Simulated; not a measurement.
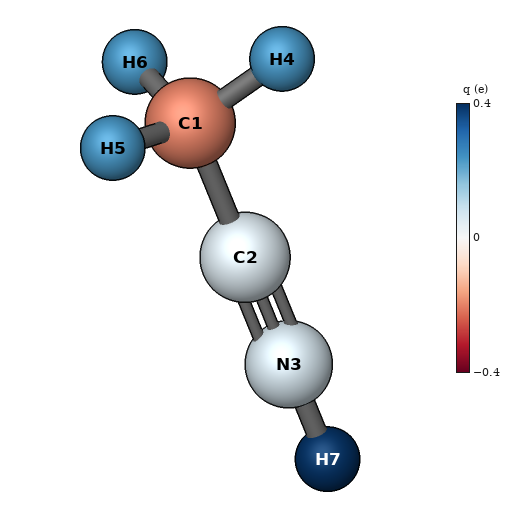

Atoms are coloured by their Mulliken charges. Charge +1, singlet. The computed structure is the end point of a PBE0-D4/def2-TZVP optimisation. No frequency run is at hand to confirm it as a minimum. Properties computed with RKS PBE0-D4/def2-TZVP.

### Which atom carries the highest charge (most positive or least negative)?

H7 (0.39 e).

### And the lowest?

C1 (−0.20 e).

Give the Mulliken charges atom by atom.

| atom | value (e) |
| --- | --- |
| C1 | −0.20 |
| C2 | 0.05 |
| N3 | 0.06 |
| H4 | 0.23 |
| H5 | 0.23 |
| H6 | 0.23 |
| H7 | 0.39 |

Mulliken values depend strongly on the basis set and can even reverse the polarity of a bond.

Timing: the PBE0-D4/def2-TZVP relaxation behind this (7 atoms in its input) needed 8 s (wall time) on 2 threads of Arm Neoverse V1. The host was shared, so the time is rough. The program was a development build.
